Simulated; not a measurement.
# Calculations on CH7BO

**1. Relaxation**

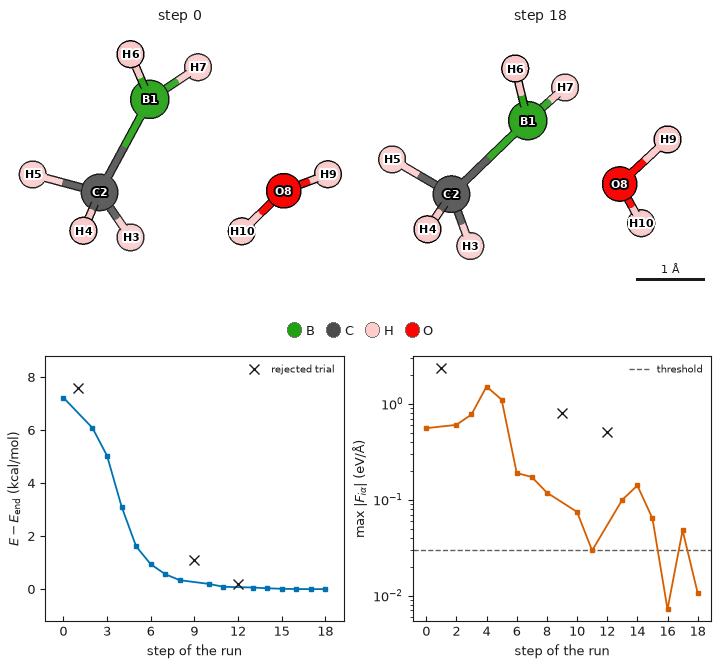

First and last geometry of a relaxation of CH₇BO, with the history of the run. A ball-and-stick model, seen at a tilt.

The run was meant to prepare an end point of a later path (reaction) calculation, from a guessed geometry; whether the relaxed structure still is that end point isn't judged here.

These are results of RKS revPBE/def2-mTZVP, not measurements. (no spin polarisation; force threshold 0.03 eV/Å; at most 50 steps)

Q: Did the run converge, and what did it change?

A: It converged. The atom that moves furthest after the best rigid fit is H9 (0.83 Å). By element the largest moves are H 0.83 Å, O 0.43 Å, B 0.42 Å, C 0.13 Å. Among the contacts that change: B1–O8 2.600 → 1.802 Å, B1–H7 1.207 → 1.221 Å, O8–H10 0.991 → 0.979 Å, B1–H6 1.205 → 1.215 Å. Bond angles that change, for instance: H6–B1–H7 118.7° → 114.5°, C2–B1–H7 120.3° → 116.9°, C2–B1–H6 120.2° → 117.5°. The energy falls by 7.23 kcal/mol in 15 accepted moves (18 points after the start). Largest force component: 0.56 eV/Å at the start, 0.011 eV/Å at the end. The line search rejected the trial steps at points 1, 9, 12 of the run, counted from 0. The forces were under the threshold at step 11 (counted from 0), but the run went on from there. Cost: 44 s on 1 thread of Arm Neoverse V1, with other jobs on the host, peak memory 0.13 GiB.

Limits of the set-up: the start holds two separate molecules, 2.2 Å apart at their closest, whose relative position is a soft coordinate and is computed without a dispersion correction.

**2. Relaxation**

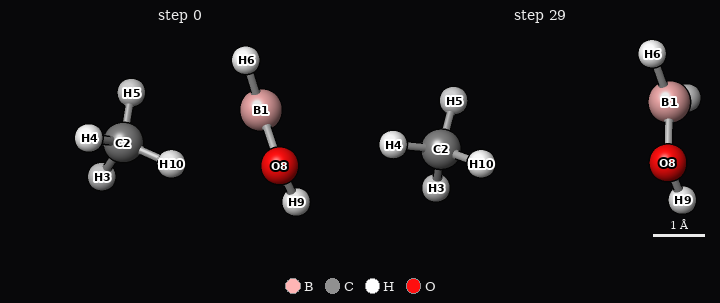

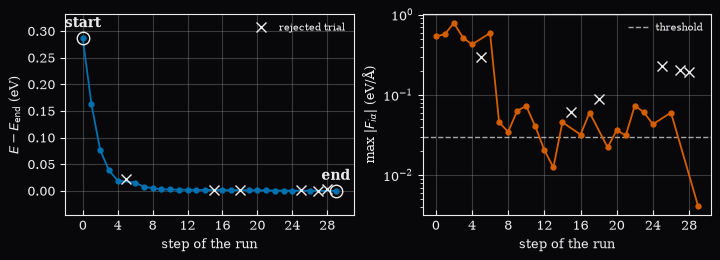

First and last geometry of a relaxation of CH7BO, with the history of the run. The picture is a ball-and-stick view, seen at a tilt.

The run was meant to prepare an end point of a later path (reaction) calculation, from a guessed geometry; whether the relaxed structure still is that end point isn't judged here.

Level of theory: RKS revPBE/def2-mTZVP. Settings: no spin polarisation; force threshold 0.03 eV/Å; at most 50 steps.

Did the run converge, and what did it change?

It converged. Over 23 accepted moves (29 points after the start) the energy falls by 0.287 eV. Largest force component: 0.54 eV/Å at the start, 0.0041 eV/Å at the end. The line search rejected the trial steps at points 5, 15, 18, 25, 27, 28 of the run, counted from 0. The forces were under the threshold at step 12 (counted from 0), but the run went on from there. The largest move after the best rigid fit is that of an H atom, 1.26 Å. Largest moves by element: H 1.26 Å, B 0.97 Å, C 0.85 Å, O 0.58 Å. Among the contacts that change: B–O 1.391 → 1.367 Å. Among the angles between lasting bonds that change: B–O–H 110.6° → 112.7°. Cost: 63 s on 1 thread of Arm Neoverse V1 (shared host), peak memory 0.12 GiB.

| step | E − E(0), eV | largest force component, eV/Å | note |
| --- | --- | --- | --- |
| 0 | 0.0000 | 0.5381 |  |
| 1 | -0.1242 | 0.5713 |  |
| 2 | -0.2099 | 0.7892 |  |
| 3 | -0.2479 | 0.5197 |  |
| 4 | -0.2673 | 0.4265 |  |
| 5 | -0.2634 | 0.3011 | rejected |
| 6 | -0.2709 | 0.5911 |  |
| 7 | -0.2790 | 0.0458 |  |
| 8 | -0.2814 | 0.0347 |  |
| 9 | -0.2835 | 0.0636 |  |
| 10 | -0.2839 | 0.0729 |  |
| 11 | -0.2845 | 0.0406 |  |
| 12 | -0.2846 | 0.0206 |  |
| 13 | -0.2847 | 0.0125 |  |
| 14 | -0.2848 | 0.0458 |  |
| 15 | -0.2848 | 0.0608 | rejected |
| 16 | -0.2850 | 0.0321 |  |
| 17 | -0.2851 | 0.0605 |  |
| 18 | -0.2849 | 0.0892 | rejected |
| 19 | -0.2854 | 0.0222 |  |
| 20 | -0.2855 | 0.0366 |  |
| 21 | -0.2857 | 0.0313 |  |
| 22 | -0.2859 | 0.0740 |  |
| 23 | -0.2860 | 0.0609 |  |
| 24 | -0.2862 | 0.0432 |  |
| 25 | -0.2851 | 0.2297 | rejected |
| 26 | -0.2863 | 0.0603 |  |
| 27 | -0.2859 | 0.2050 | rejected |
| 28 | -0.2834 | 0.1960 | rejected |
| 29 | -0.2866 | 0.0041 |  |

**3. Path**

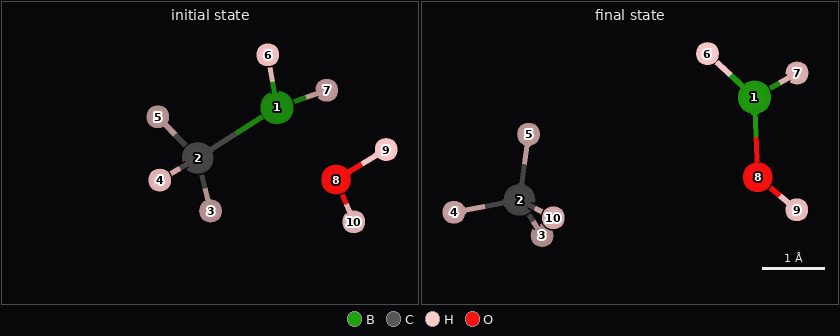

The two relaxed end points of a path for CH₇BO. Style: ball-and-stick. Shown at a tilt.

Theory: RKS revPBE/def2-mTZVP.

Settings: 9 movable images; climbing image; force threshold 0.03 eV/Å; iteration limit 60.

Start:
```xyz
10

B    -0.0437   -0.1666    0.3865
C     0.1104    0.2988    1.9083
H    -0.7471    0.0420    2.5583
H     1.0270   -0.0732    2.3974
H     0.1756    1.4024    1.9295
H     0.9270   -0.0548   -0.3354
H    -1.1105    0.0684   -0.1585
O    -0.1141   -1.9650    0.4706
H    -0.2656   -2.2438   -0.4549
H    -0.9499   -2.1746    0.9350
```

End:
```xyz
10

B    -0.1401   -0.7754   -1.3578
C     0.1296    0.1654    3.1592
H    -0.8966    0.0306    3.5261
H     0.8102    0.2807    4.0131
H     0.1785    1.0640    2.5301
H     0.9500   -0.2699   -1.4021
H    -1.1382   -0.2204   -1.7518
O    -0.2025   -2.0351   -0.8298
H    -1.1093   -2.3951   -0.8195
H     0.4275   -0.7112    2.5693
```

**Predict the minimum-energy path and its barrier.**

Forward barrier 24.5 kcal/mol, backward barrier 51.9 kcal/mol, with image 3 at the top; the reaction energy is −27.4 kcal/mol. Breaking: B1–C2 (1.60 → 1.80 at the top → 4.62 Å), O8–H10 (0.98 → 1.27 at the top → 3.70 Å). Forming: B1–O8 (1.80 → 1.61 at the top → 1.37 Å), C2–H10 (2.86 → 1.40 at the top → 1.10 Å). The band is converged. At the top, the vibrational analysis gives one imaginary mode (1279i cm⁻¹), as a transition state must have.

Energies of the converged images:

| image | path (Å) | E (kcal/mol) |
| --- | --- | --- |
| 0 | 0.00 | 0.0 |
| 1 | 0.72 | 0.4 |
| 2 | 1.45 | 4.1 |
| 3 | 2.17 | 24.5 |
| 4 | 2.81 | -4.1 |
| 5 | 3.46 | -20.0 |
| 6 | 4.10 | -25.0 |
| 7 | 4.75 | -26.7 |
| 8 | 5.39 | -27.2 |
| 9 | 6.04 | -27.4 |
| 10 | 6.68 | -27.4 |

The geometry at the top of the path:

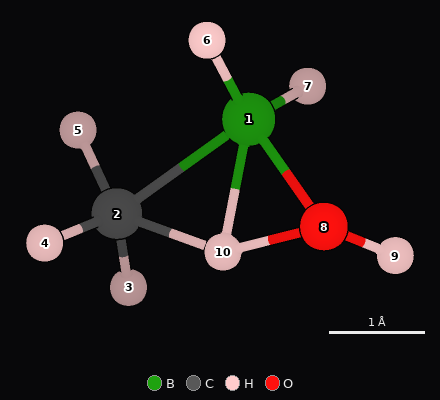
